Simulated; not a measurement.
# SnC2: one candidate of a structure search

Where does this trial cell of SnC2 go when cell and atoms are let free?

Computed with an electronic-structure code (DFT PBE, scalar-relativistic, plane waves, PAW, unless a step's input says otherwise).

## Step 1: The structure to begin with

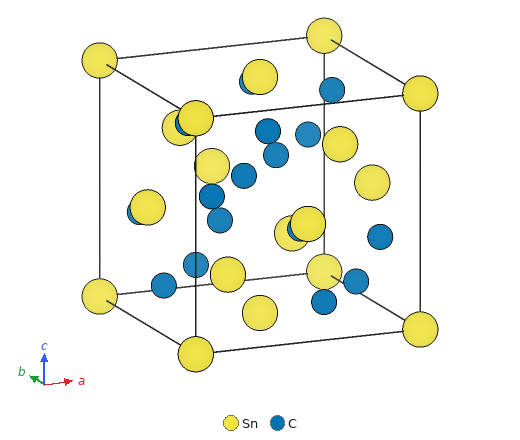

The starting structure, seen slightly off an axis (tin yellow, carbon blue). Atoms on the faces are drawn again on the opposite ones. The cell drawn here is the conventional one.

Coordinates:

```xyz
6
Lattice="0.0000 3.9145 3.9145 3.9145 0.0000 3.9145 3.9145 3.9145 0.0000" Properties=species:S:1:pos:R:3 pbc="T T T"
Sn    0.0000    0.0000    0.0000
Sn    1.9573    1.9573    1.9573
C     4.8932    4.8932    4.8932
C     4.8932    2.9359    2.9359
C     2.9359    2.9359    4.8932
C     2.9359    4.8932    2.9359
```

Recipe of the guess: species swapped into a database cell of ZrNi2 (Fd-3m, No. 227), with Sn on the Zr sites and C on the Ni sites. Its size is a rough estimate.

## Step 2: The guess as it stands, on a coarse mesh

Contents of input.yaml:

```yaml
crystal:
  lattice:
    - [0.0, 3.91452955, 3.91452955]
    - [3.91452955, 0.0, 3.91452955]
    - [3.91452955, 3.91452955, 0.0]
  atoms:
    - { symbol: Sn, position: [0.0, 0.0, 0.0] }
    - { symbol: Sn, position: [0.25, 0.25, 0.25] }
    - { symbol: C, position: [0.625, 0.625, 0.625] }
    - { symbol: C, position: [0.125, 0.625, 0.625] }
    - { symbol: C, position: [0.625, 0.625, 0.125] }
    - { symbol: C, position: [0.625, 0.125, 0.625] }
basis:
  ecutwfc: 420
kpoints:
  mp_grid: { grid: [4, 4, 4] }
hamiltonian:
  xc: pbe
scf:
  occupations: { method: gaussian, width: 0.1 }
  lower_state_search: "off"
output:
  forces: true
  stress: true
  eigenvalues: true
```

Command:

```
$ dft run input.yaml --threads 1 --pin off --max-ram 2560MiB --backend cpu --events-out ev --progress --plain --runs-dir out
```

Output (excerpt; [...] marks lines left out):

```text
[...]
SCF converged after 6 iterations
Free energy (F): -13030.131770 eV
[...]
E sigma→0 (E₀):  -13030.112488 eV
Entropy (-TS):   -0.038564 eV (-6.427 meV/atom)
Fermi energy:    5.545888 eV
[...]
--- Forces (eV/Å), atoms counted from 1 ---
  atom   1  Sn     0.00000000    -0.00000000    -0.00000000
  atom   2  Sn     0.00000000    -0.00000000    -0.00000000
  atom   3  C      0.00000000    -0.00000000    -0.00000000
  atom   4  C      0.00000000    -0.00000000     0.00000000
  atom   5  C      0.00000000    -0.00000000     0.00000000
  atom   6  C      0.00000000     0.00000000     0.00000000
[...]
--- Stress (GPa, compression-positive) ---
      -16.400040       0.000000       0.000000
        0.000000     -16.400040       0.000000
        0.000000      -0.000000     -16.400040
  P = ⅓ Tr σ = -16.4000 GPa (-164.000 kbar)
--- Band table (eV; the first three rows and the last of 8) ---
  k-point 0: bands = ["-15.9507", "-15.9507", "-15.9507", "-15.9301", "-15.9301", "-15.8774", "-15.8774", "-15.8774", "-15.8769", "-15.8769", "-5.6927", "-1.9689", "-1.9689", "-1.9689", "-0.6758", "1.3307", "2.9252", "2.9401", "2.9401", "2.9401", "4.4631", "4.4631", "5.5277", "5.5277", [...]
[...]
```

Wall time 1.9 s (1 thread of Arm Neoverse V1, shared host); peak memory 0.35 GiB.

From the probe: pressure -16.4 GPa, largest force 0.00 eV/Å, gap on this mesh none (metal). A cheap, loose relaxation comes first.

[end of part 1 of 3]
